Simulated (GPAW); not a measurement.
# Where the electrons go in CuCl

CuCl in the hexagonal space group P6₃mc; a = 3.853 Å and c = 6.287 Å. Plotted is the PBE density from GPAW (a 450 eV cutoff and 6 × 6 × 3 k-points) minus the superposed densities of free spherical atoms, in a plane that holds the shortest Cu–Cl distance. The cell and the atoms were relaxed with PBE first. Orange marks more electrons than in the free atoms, purple fewer; grey discs hide the 0.65 Å about each nucleus in or near the plane.

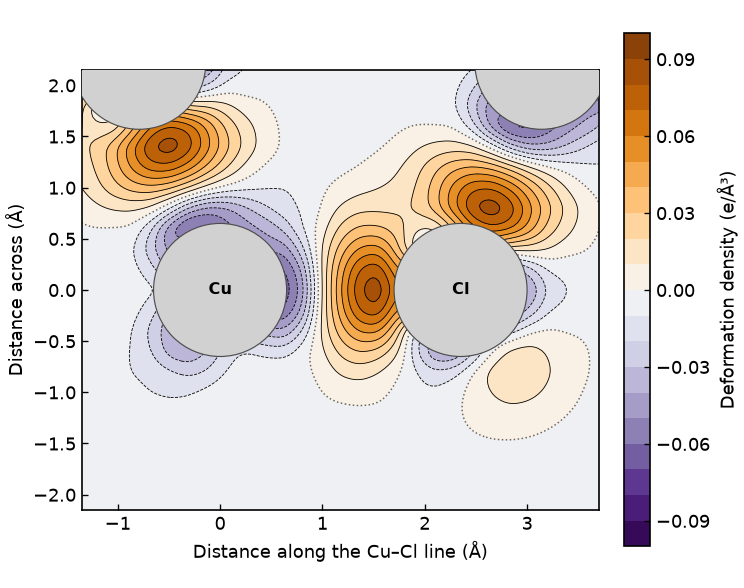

Cu and Cl are 2.35 Å apart. Along the line between them the deformation density peaks 0.89 Å from Cl, at 0.092 e/Å³; halfway it is 0.050 e/Å³. Counted over the region closer to an atom than to any other, the charges are Cl −0.14 e and Cu +0.14 e (positive where electrons were lost). Charges counted in this way are much smaller than oxidation numbers. In the whole cell, more than half an ångström from the nuclei, the deformation density runs from −0.075 to 0.093 e/Å³. This is not the usual form of CuCl, which has the space group F4̄3m.

Unless a measurement is named, the values are calculated.

Measured cost: 11 s on 4 MPI ranks of Arm Neoverse N1, shared host (GPAW, SCF and density, PBE, CuCl, 4 atoms, k-mesh 6×6×3, cutoff 450 eV).
